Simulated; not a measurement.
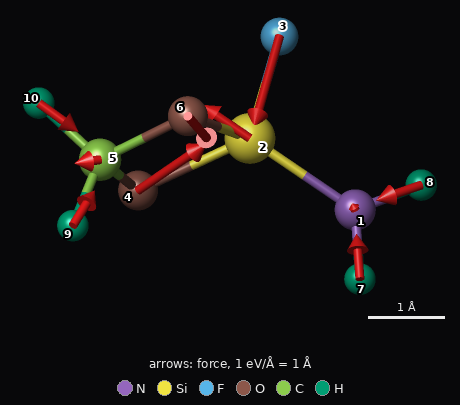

Starting geometry of CH4FNO2Si with the computed forces as red arrows. The picture is a ball-and-stick view, seen at a tilt.

The start comes from PBE-D4/def2-SVP.

All numbers below come from RKS PBE0-D4/def2-TZVP. (force threshold 0.005 eV/Å; at most 150 steps)

> What follows when this structure is relaxed?

It isn't relaxed: the largest force vector, on F3, is 1.47 eV/Å. The final displacements follow the starting forces only in part (cosine between the two patterns 0.64). After 6 accepted moves (7 points after the start) the energy has fallen by 0.125 eV. Largest force component: 1.4 eV/Å at the start, 0.0014 eV/Å at the end. The line search rejected the trial step at point 6 of the run, counted from 0. H8 moves most after the best rigid fit: 0.061 Å. Largest moves by element: H 0.061 Å, F 0.053 Å, N 0.043 Å, O 0.035 Å, C 0.021 Å, Si 0.017 Å. Some distances before and after: Si2–F3 1.626 → 1.583 Å, Si2–O4 1.696 → 1.656 Å, N1–Si2 1.691 → 1.670 Å, C5–H10 1.115 → 1.094 Å.

The PBE0-D4/def2-TZVP relaxation behind this (10 atoms in its input) needed 36 s of wall time on 4 threads of Arm Neoverse V1. The command was `dft run in.yaml --threads 4 --pin off --events-out ev --progress --plain --max-ram 10444MiB`. The host was shared, and the program was a development build.
